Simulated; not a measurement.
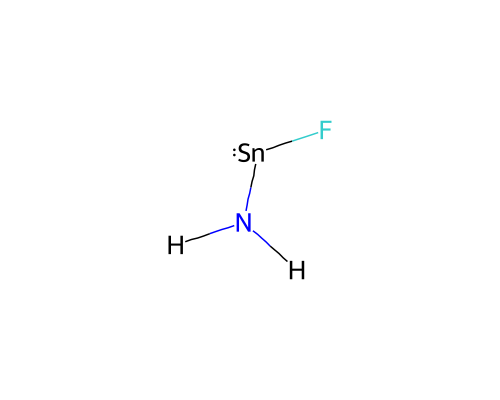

The drawing above gives the connectivity. The computed structure is the end point of a PBE0-D4/def2-TZVP optimisation. No frequency run is at hand to confirm it as a minimum.

What does the molecule look like in three dimensions?

Formula FH₂NSn. Its SMILES string is `[NH2][Sn][F]`. This geometry has Cs symmetry. All atoms lie on one plane. Coordination: 1 N trigonal planar; 1 Sn bent.

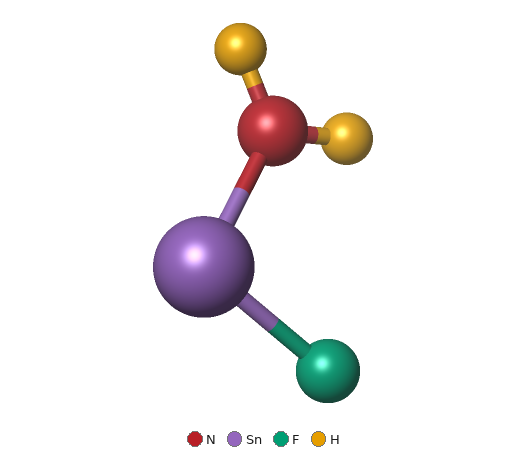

The PBE0-D4/def2-TZVP relaxation behind this (5 atoms in its input) needed 26 s (wall time) on 2 threads (processor not recorded). The program was a development build.
